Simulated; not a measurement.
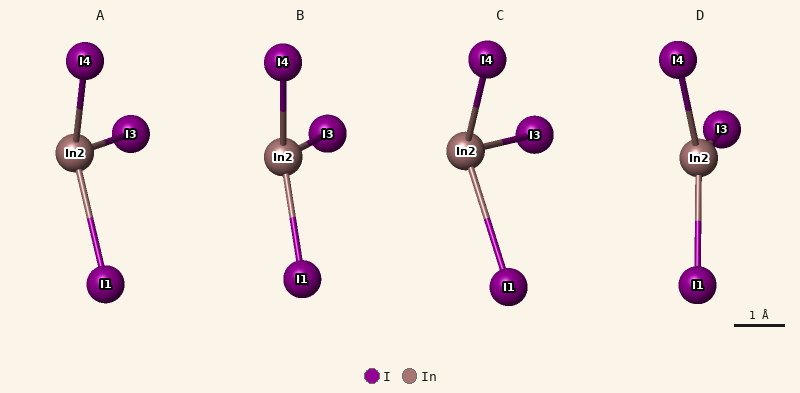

4 geometries from one relaxation of InI₃ (coarse preliminary run), in shuffled order. Style: ball-and-stick. Shown from a free direction.

The start comes from a force field.

Computed with RKS PBE-D4/def2-SVP. Settings: force threshold 0.03 eV/Å; at most 200 steps.

### Order the frames from highest to lowest energy.

C, A, B, D. They are steps 0, 1, 2, 4, at +94.8 kJ/mol, +39.2 kJ/mol, +13.5 kJ/mol relative to the last. After 4 geometry steps the energy has fallen by 94.8 kJ/mol. The largest force component goes from 1.5 to 0.011 eV/Å. In2 moves most after the best rigid fit: 0.70 Å. Largest moves by element: In 0.70 Å, I 0.30 Å. Near-neighbour distances that change, for instance: I1–In2 3.047 → 2.683 Å, In2–I3 2.896 → 2.684 Å, In2–I4 2.874 → 2.683 Å. Bond angles that change, for instance: I1–In2–I3 105.1° → 119.8°, I1–In2–I4 106.0° → 119.9°.

Timing: a run of the calculation behind this (4 atoms in its input) took 9 s on 4 threads of Intel Xeon at 2.7 GHz. Launch command: `dft run in.yaml --threads 4 --pin off --events-out ev --progress --plain --max-ram 10444MiB`. The host was shared with other jobs. The program was a development build.
